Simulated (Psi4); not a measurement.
# BLYP/cc-pVTZ run of SiHCl (SMILES [SiH]Cl)

What is the energy change on altering one bond length of SiHCl at BLYP/cc-pVTZ? 

Program for the calculation: Psi4 1.11.

5 further runs of the same task are left out: 3 that didn't finish, 2 set aside as unsound or not needed.

### 1 The structure to begin with

SiHCl has 3 atoms, charge 0, and is taken as a singlet. As SMILES, `[SiH]Cl`. Geometry: relaxed at PBE0-D4/def2-TZVP.

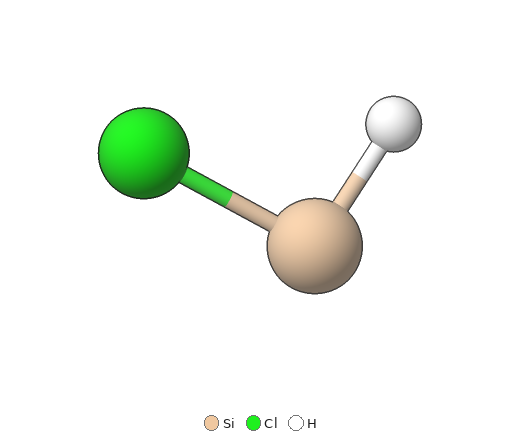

Viewed from a chosen angle; silicon light orange, chlorine green, hydrogen white.

### 2 Energy and gradient at BLYP/cc-pVTZ

The input, input.inp:

```
memory 2200 mb

molecule {
  Si    -1.03613683     1.07897693    -0.44202584
  Cl     2.41019449     0.66673317     1.39127306
  H     -1.37407656    -1.74571010    -0.94924723
  units au
  symmetry c1
  no_reorient
  no_com
}

set {
  basis cc-pVTZ
  puream true
  e_convergence 1e-09
  d_convergence 1e-08
  scf_type pk
  dft_radial_points 99
  dft_spherical_points 590
}

E, wfn = gradient("blyp", return_wfn=True)
oeprop(wfn, "WIBERG_LOWDIN_INDICES", "LOWDIN_CHARGES", "DIPOLE")
```

Started as:

```
psi4 -n 1 input.inp input.out
```

input.out:

```text
[...]
  Running in c1 symmetry.
[...]
  Nuclear repulsion =   68.835516131216565
[...]
  Multiplicity = 1
[...]
  Nalpha       = 16
  Nbeta        = 16
[...]
    Number of basis functions: 82
[...]
   @RKS iter   1:  -750.24667460298463   -1.92671e-01   4.61644e-03 ADIIS/DIIS
[...]
   @RKS iter  11:  -750.31189993948897   -2.84217e-12   3.46387e-09 DIIS
[...]
    Orbital Energies [Eh]
    ---------------------
    Doubly Occupied:
       1A   -100.765750     2A    -65.541257     3A     -9.182578
       4A     -7.011463     5A     -7.009219     6A     -7.005622
       7A     -5.098968     8A     -3.523368     9A     -3.517950
      10A     -3.512067    11A     -0.753199    12A     -0.456102
      13A     -0.336482    14A     -0.308940    15A     -0.296760
      16A     -0.212156
[...]
  @RKS Final Energy:  -750.31189993948897
   => Energetics <=
    Nuclear Repulsion Energy =             68.8355161312165649
    One-Electron Energy =               -1174.0011408051420858
    Two-Electron Energy =                 404.3079340427611896
    DFT Exchange-Correlation Energy =     -49.4542093083245646
    Empirical Dispersion Energy =           0.0000000000000000
    VV10 Nonlocal Energy =                  0.0000000000000000
    Total Energy =                       -750.3118999394889670
[...]
  -Total Gradient:
     Atom            X                  Y                   Z
    ------   -----------------  -----------------  -----------------
       1        0.011679080553    -0.004577569908     0.005849262341
       2       -0.012715842881     0.001020178053    -0.006821521216
       3        0.001038191109     0.003557905740     0.000973097187
[...]
 Multipole Moments:
 ------------------------------------------------------------------------------------
     Multipole            Electronic (a.u.)      Nuclear  (a.u.)        Total (a.u.)
 ------------------------------------------------------------------------------------
 L = 1.  Multiply by 2.5417464519 to convert [e a0] to [Debye]
 Dipole X            :        -25.3948393           25.0933142           -0.3015251
 Dipole Y            :        -24.7150807           24.6944308           -0.0206499
 Dipole Z            :        -16.6809136           16.5140330           -0.1668805
 Magnitude           :                                                    0.3452433
[...]
```

It took 68 s on 1 thread of Intel Xeon at 2.50GHz (Skylake/Cascade Lake), shared host; peak memory 0.87 GiB.

### 3 The distorted shape at the same level

The input, calc.in:

```
memory 2200 MB

molecule {
  0 1
  Si
  Cl 1 r2
  H 1 r3 2 a3

  r2 = 2.700299
  r3 = 1.52916
  a3 = 94.70332
  symmetry c1
}

set {
  basis cc-pVTZ
  puream true
  e_convergence 1e-09
  d_convergence 1e-08
  scf_type pk
  dft_radial_points 99
  dft_spherical_points 590
}

e_tot, wfn = gradient('blyp', return_wfn=True)
```

Started as:

```
psi4 -i calc.in -o calc.out -n 1
```

calc.out:

```text
[...]
  Running in c1 symmetry.
[...]
  Nuclear repulsion =   54.287718525836141
[...]
  Multiplicity = 1
[...]
  Nalpha       = 16
  Nbeta        = 16
[...]
    Number of basis functions: 82
[...]
   @RKS iter   1:  -750.17865373220809   -3.85862e-01   5.24635e-03 DIIS/ADIIS
[...]
   @RKS iter  13:  -750.27451886386189    2.27374e-13   2.44888e-09 DIIS
[...]
    Orbital Energies [Eh]
    ---------------------
    Doubly Occupied:
       1A   -100.727380     2A    -65.591490     3A     -9.140606
       4A     -6.971130     5A     -6.966486     6A     -6.963990
       7A     -5.144137     8A     -3.568778     9A     -3.564532
      10A     -3.556985    11A     -0.680330    12A     -0.469714
      13A     -0.296207    14A     -0.260114    15A     -0.248775
      16A     -0.234120
[...]
  @RKS Final Energy:  -750.27451886386189
   => Energetics <=
    Nuclear Repulsion Energy =             54.2877185258361408
    One-Electron Energy =               -1145.1874855972978366
    Two-Electron Energy =                 389.9820682559087004
    DFT Exchange-Correlation Energy =     -49.3568200483089470
    Empirical Dispersion Energy =           0.0000000000000000
    VV10 Nonlocal Energy =                  0.0000000000000000
    Total Energy =                       -750.2745188638618856
[...]
 Multipole Moments:
 ------------------------------------------------------------------------------------
     Multipole            Electronic (a.u.)      Nuclear  (a.u.)        Total (a.u.)
 ------------------------------------------------------------------------------------
 L = 1.  Multiply by 2.5417464519 to convert [e a0] to [Debye]
 Dipole X            :          1.3440949           -1.4276608           -0.0835658
 Dipole Y            :         -1.0683103            2.6541270            1.5858167
 Dipole Z            :         -0.0000000            0.0000000           -0.0000000
 Magnitude           :                                                    1.5880169
[...]
  -Total Gradient:
     Atom            X                  Y                   Z
    ------   -----------------  -----------------  -----------------
       1       -0.004386735540     0.044351539681     0.000000000000
       2        0.001626952166    -0.047007872051    -0.000000000000
       3        0.002759858286     0.002655852201    -0.000000000000
[...]
```

It took 60 s on 1 thread of Intel Xeon at 2.50GHz (Skylake/Cascade Lake), shared host; peak memory 0.85 GiB.

### 4 Results

At BLYP/cc-pVTZ:

```
                                                           quantity          value
                                          first shape: total energy  -750.31190 Eh
                                         first shape: dipole moment         0.88 D
                                           first shape: HOMO energy       -5.77 eV
                                           first shape: LUMO energy       -3.65 eV
                                         first shape: HOMO–LUMO gap        2.13 eV
                              first shape: largest force on an atom     0.744 eV/Å
                                      distorted shape: total energy  -750.27452 Eh
                                     distorted shape: dipole moment         4.04 D
                                       distorted shape: HOMO energy       -6.37 eV
                                       distorted shape: LUMO energy       -4.65 eV
                                     distorted shape: HOMO–LUMO gap        1.73 eV
                          distorted shape: largest force on an atom     2.419 eV/Å
energy change with the Si1–Cl2 bond stretched from 2.077 to 2.700 Å       1.017 eV
```

In words: With the Si1–Cl2 bond stretched from 2.077 to 2.700 Å the energy rises by 1.02 eV (23 kcal/mol). The first shape isn't relaxed at this level, so the change isn't measured from a minimum. The largest force (first shape) is 0.74 eV/Å: the shape isn't a stationary point for this species at this level.
